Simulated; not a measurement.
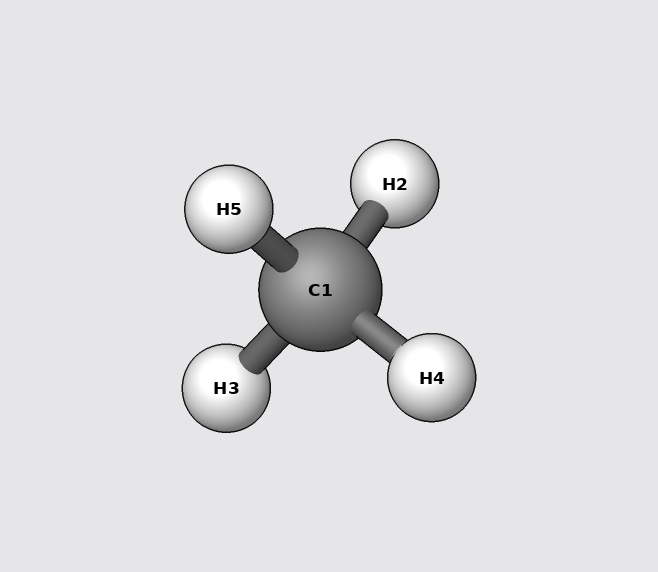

The questions are on Mulliken charges. The computed structure is the end point of a PBE0-D4/def2-TZVP optimisation. Method: RKS PBE0-D4/def2-TZVP.

List the Mulliken charges.

```csv
atom,value (e)
C1,−0.53
H2,0.13
H3,0.13
H4,0.13
H5,0.13
```

Mulliken values depend strongly on the basis set and can even reverse the polarity of a bond.

The PBE0-D4/def2-TZVP vibrational analysis behind this (5 atoms in its input) took 1.4 s of wall time on 8 threads of Arm Neoverse V2. The host was shared, and the program was a development build.
